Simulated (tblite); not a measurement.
**C2F6: frequency calculation**

System: C2F6 (hexafluoroethane), SMILES FC(F)(F)C(F)(F)F.
Method: GFN2-xTB harmonic vibrations, gas phase (tblite 0.8.0).

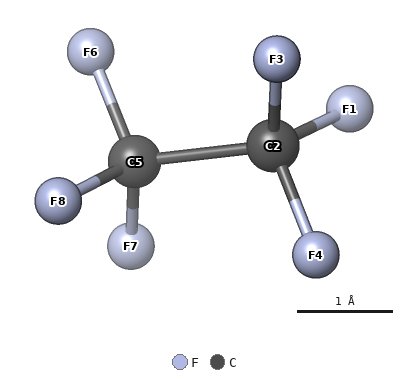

*The structure (ball-and-stick view, seen at a tilt; atoms are numbered from 1 in the order of the input).*

Bond lengths as drawn: C–C 1.56 Å and C–F 1.33 Å.

Input file:
```
{"job": {"kind": "ir", "xc": "GFN2-xTB", "basis": "xTB"}, "charge": 0, "multiplicity": 1}
F      1.392845    -0.302497    -1.039977
C      0.769909    -0.068544     0.109049
F      1.265562     1.044783     0.636076
F      1.024612    -1.074659     0.937221
C     -0.765437     0.073201    -0.121405
F     -1.021609     1.096941    -0.927188
F     -1.256482    -1.029580    -0.674287
F     -1.391285     0.279179     1.031381
```

The first line tells a small driver script what to run in tblite; the rest is the geometry in Å.

Machine: 1 CPU thread, shared host.

Launched with:
```bash
OMP_NUM_THREADS=1 python <driver script> task.json out
```

The program's output:
```
mode    cm-1     km/mol
  1      37.0      0.00
  2     166.4      6.95
  3     166.4      6.94
  4     322.2      0.00
  5     343.3      0.00
  6     343.4      0.00
  7     456.0     26.04
  8     456.1     26.04
  9     550.1      0.00
 10     550.2      0.00
 11     619.4     90.31
 12     745.9      0.00
 13    1041.6    293.56
 14    1118.8      0.01
 15    1119.0      0.03
 16    1137.5    603.38
 17    1137.6    603.45
 18    1212.4      0.00
ZPE 68.924  H(298)-E 90.659  G(298)-E -10.672 kJ/mol  S 339.87 J/(mol K)
```

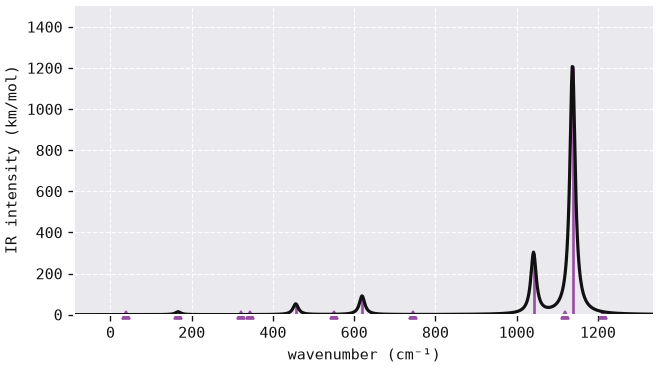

*Harmonic infrared spectrum, unscaled: sticks (degenerate modes added up, dark ones marked on the axis) with a Lorentzian envelope of 16 cm⁻¹ full width, scaled to the tallest stick.*

18 modes from 37 to 1212 cm⁻¹, none imaginary. The strongest line is at 1138 cm⁻¹ (1207 km/mol).

Key numbers:

```csv
quantity,value
outcome,converged
total energy,−888.8181 eV
zero-point energy,16.4730 kcal/mol
peak memory,0.19 GiB
```

Cost: the GFN2-xTB harmonic vibrations run behind this (8 atoms in its input) needed 0.33 s on one thread of Arm Neoverse N1. The machine was shared with other jobs, which can slow a run.
